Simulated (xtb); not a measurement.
# GeSiH6S (SMILES [SiH3][S][GeH3]): GFN2-xTB

Aim: the vertical singlet–triplet gap of GeSiH6S at GFN2-xTB, from 2 runs. 

Program for the calculation: xtb 6.7.1.

17 further runs of the same task are left out: 17 set aside as unsound or not needed.

### Step 1. The structure to begin with

GeSiH6S has 9 atoms, charge 0, and is taken as a singlet. SMILES: `[SiH3][S][GeH3]`. The coordinates come from a PBE0-D4/def2-TZVP relaxation.

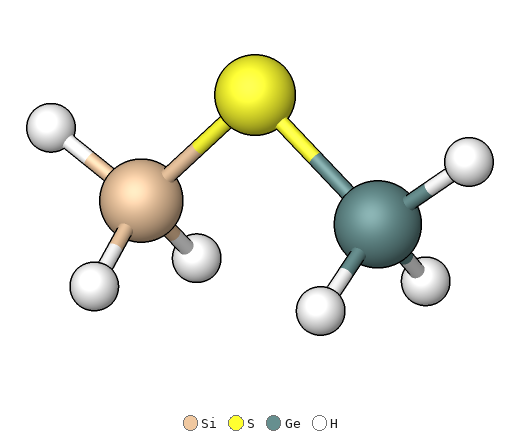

Viewed from a chosen angle; silicon light orange, sulfur yellow, germanium teal, hydrogen white.

### Step 2. Energy and gradient at GFN2-xTB

.CHRG

```
0
```

.UHF

```
0
```

geom.xyz

```xyz
9

Si    -0.690300     1.165700    -0.913000
S      1.295500     0.504400    -0.512700
Ge     0.800800    -1.155800     0.886500
H     -1.504200     0.078200    -1.516900
H     -0.573400     2.297200    -1.864400
H     -1.365000     1.618900     0.331700
H      2.145300    -1.774700     1.284200
H     -0.088700    -2.184900     0.172000
H      0.068500    -0.595400     2.115500
```

Command:

```console
$ xtb geom.xyz --grad --gfn2 > xtb.out 2> xtb.err
```

The log of the run:

```text
* xtb version 6.7.1
[...]
          :  # basis functions                  36          :
[...]
          :  # electrons                        20          :
[...]
          :  Hamiltonian                  GFN2-xTB          :
[...]
          :  net charge                          0          :
          :  unpaired electrons                  0          :
[...]
   *** convergence criteria satisfied after 13 iterations ***
[...]
         ::                     SUMMARY                     ::
         :::::::::::::::::::::::::::::::::::::::::::::::::::::
         :: total energy             -10.005471993943 Eh    ::
         :: gradient norm              0.030783474219 Eh/a0 ::
         :: HOMO-LUMO gap              4.764616786510 eV    ::
         ::.................................................::
         :: SCC energy               -10.055967639595 Eh    ::
         :: -> isotropic ES            0.015872240775 Eh    ::
         :: -> anisotropic ES          0.001598678989 Eh    ::
         :: -> anisotropic XC          0.003683370152 Eh    ::
         :: -> dispersion             -0.006204764838 Eh    ::
         :: repulsion energy           0.050495645652 Eh    ::
         :: add. restraining           0.000000000000 Eh    ::
         :: total charge              -0.000000000000 e     ::
         :::::::::::::::::::::::::::::::::::::::::::::::::::::
[...]
        10        2.0000           -0.3801856             -10.3454 (HOMO)
        11                         -0.2050891              -5.5808 (LUMO)
[...]
     #   Z          covCN         q      C6AA      α(0)
     1  14 Si       3.655     0.496    97.576    18.936
     2  16 S        1.764    -0.364   156.992    21.090
     3  32 Ge       3.716     0.169   168.357    23.295
     4   1 H        0.911    -0.082     4.961     3.484
     5   1 H        0.912    -0.081     4.959     3.483
     6   1 H        0.911    -0.081     4.955     3.482
     7   1 H        0.929    -0.006     3.157     2.778
     8   1 H        0.928    -0.026     3.542     2.943
     9   1 H        0.928    -0.025     3.539     2.942
[...]
     #   Z sym  total        # sym  WBO       # sym  WBO       # sym  WBO
 ---------------------------------------------------------------------------
     1  14 Si   3.652 --     2 S    0.929     5 H    0.890     6 H    0.882
                             4 H    0.882
     2  16 S    2.207 --     3 Ge   1.005     1 Si   0.929
     3  32 Ge   3.552 --     2 S    1.005     7 H    0.828     8 H    0.826
                             9 H    0.826
     4   1 H    0.993 --     1 Si   0.882
     5   1 H    0.992 --     1 Si   0.890
     6   1 H    0.993 --     1 Si   0.882
     7   1 H    0.999 --     3 Ge   0.828
     8   1 H    0.999 --     3 Ge   0.826
     9   1 H    0.999 --     3 Ge   0.826
 ---------------------------------------------------------------------------
[...]
molecular dipole:
                 x           y           z       tot (Debye)
 q only:       -0.775      -0.084       0.125
   full:       -0.859      -0.264       0.280       2.393
molecular quadrupole (traceless):
[...]
          | TOTAL ENERGY              -10.005471993943 Eh   |
          | GRADIENT NORM               0.030783474219 Eh/α |
          | HOMO-LUMO GAP               4.764616786510 eV   |
           -------------------------------------------------
[...]
```

Standard error:

```text
normal termination of xtb
```

Wall time 0.029 s (1 thread of Intel Xeon Platinum 8488C (Sapphire Rapids), shared host).

### Step 3. The triplet at the same level

start.xyz

```xyz
9
GeH6SSi
Si    -0.690300     1.165700    -0.913000
S      1.295500     0.504400    -0.512700
Ge     0.800800    -1.155800     0.886500
H     -1.504200     0.078200    -1.516900
H     -0.573400     2.297200    -1.864400
H     -1.365000     1.618900     0.331700
H      2.145300    -1.774700     1.284200
H     -0.088700    -2.184900     0.172000
H      0.068500    -0.595400     2.115500
```

Command:

```console
$ xtb start.xyz --uhf 2 --gfn 2 --grad --json > xtb.out
```

The log of the run, shortened:

```text
* xtb version 6.7.1
[...]
          :  # basis functions                  36          :
[...]
          :  # electrons                        20          :
[...]
          :  Hamiltonian                  GFN2-xTB          :
[...]
          :  net charge                          0          :
          :  unpaired electrons                  2          :
[...]
   *** convergence criteria satisfied after 108 iterations ***
[...]
         ::                     SUMMARY                     ::
         :::::::::::::::::::::::::::::::::::::::::::::::::::::
         :: total energy              -9.800921919323 Eh    ::
         :: gradient norm              0.076734835303 Eh/a0 ::
         :: HOMO-LUMO gap              0.108057031859 eV    ::
         ::.................................................::
         :: SCC energy                -9.851417564974 Eh    ::
         :: -> isotropic ES            0.004671694489 Eh    ::
         :: -> anisotropic ES          0.000912600838 Eh    ::
         :: -> anisotropic XC         -0.005655197606 Eh    ::
         :: -> dispersion             -0.005998645293 Eh    ::
         :: repulsion energy           0.050495645652 Eh    ::
         :: add. restraining           0.000000000000 Eh    ::
         :: total charge               0.000000000000 e     ::
         :::::::::::::::::::::::::::::::::::::::::::::::::::::
[...]
        11        0.8899           -0.1864295              -5.0730 (HOMO)
        12        0.1101           -0.1824585              -4.9649 (LUMO)
[...]
molecular dipole:
                 x           y           z       tot (Debye)
 q only:       -0.530      -0.229       0.232
   full:       -0.114      -0.174       0.154       0.658
molecular quadrupole (traceless):
[...]
          | TOTAL ENERGY               -9.800921919323 Eh   |
          | GRADIENT NORM               0.076734835303 Eh/α |
          | HOMO-LUMO GAP               0.108057031859 eV   |
           -------------------------------------------------
[...]
```

Standard error:

```text
normal termination of xtb
```

Wall time 0.058 s (1 thread of Intel Xeon Platinum 8488C (Sapphire Rapids), shared host).

### Step 4. What came out

At GFN2-xTB:

| quantity | value |
| --- | --- |
| singlet: total energy | -10.00547 Eh |
| singlet: dipole moment | 2.39 D |
| singlet: HOMO energy | -10.35 eV |
| singlet: LUMO energy | -5.58 eV |
| singlet: HOMO–LUMO gap | 4.76 eV |
| singlet: dispersion energy | -16.29 kJ/mol |
| singlet: largest force on an atom | 1.040 eV/Å |
| singlet: mean polarisability (D4 model) | 82.4 bohr³ |
| triplet: total energy | -9.80092 Eh |
| triplet: dipole moment | 0.66 D |
| triplet: HOMO energy (partly filled) | -5.07 eV |
| triplet: LUMO energy | -4.96 eV |
| triplet: dispersion energy | -15.75 kJ/mol |
| triplet: largest force on an atom | 2.931 eV/Å |
| triplet: mean polarisability (D4 model) | 81.8 bohr³ |
| vertical energy of the triplet above the singlet | 5.566 eV |

**Reading.** The method runs without spin polarisation, so open shells lack the exchange term that lowers high spin: such gaps come out too high and can have the wrong sign. The largest force (singlet) is 1.04 eV/Å: the shape isn't a stationary point for this species at this level. At this shape the triplet lies 5.57 eV (537 kJ/mol) above the singlet. Mulliken charges (singlet) run from -0.36 on S2 to +0.50 on Si1.
